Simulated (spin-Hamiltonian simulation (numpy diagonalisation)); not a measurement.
# χT and magnetisation of a carbon triplet

Computed from a spin Hamiltonian for a carbon triplet in a powder, as isolated centres without exchange between them. Spin S = 1; g = 2.0024; D = −189 MHz. χ is taken as moment over field at 0.5 T.

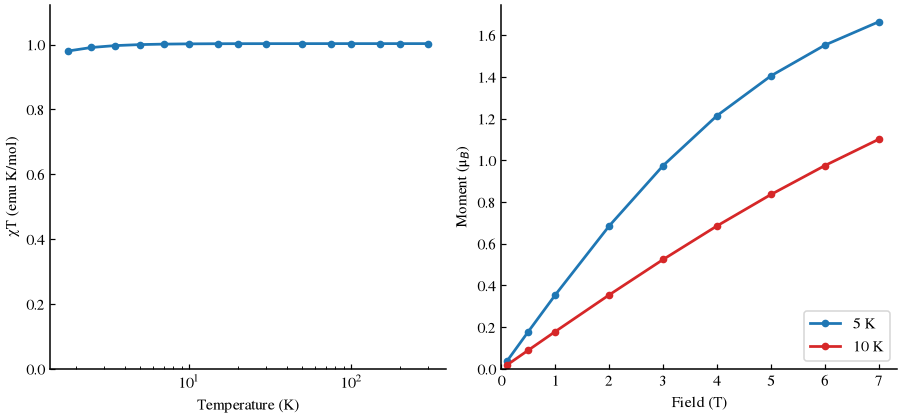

At 300 K χT is 1.003 emu K/mol, an effective moment of 2.83 μ_B. Free spins with S = 1 and these g values give the same: N_A μ_B² g² S(S + 1)/3k_B = 1.003. On cooling to 1.8 K it falls by 2.3 %. The field of 0.5 T used here begins to saturate the spins at such temperatures, which accounts for it. At 5 K and 7 T the moment is 1.66 μ_B, short of g S = 2.00 μ_B, as the temperature still disorders the spins.
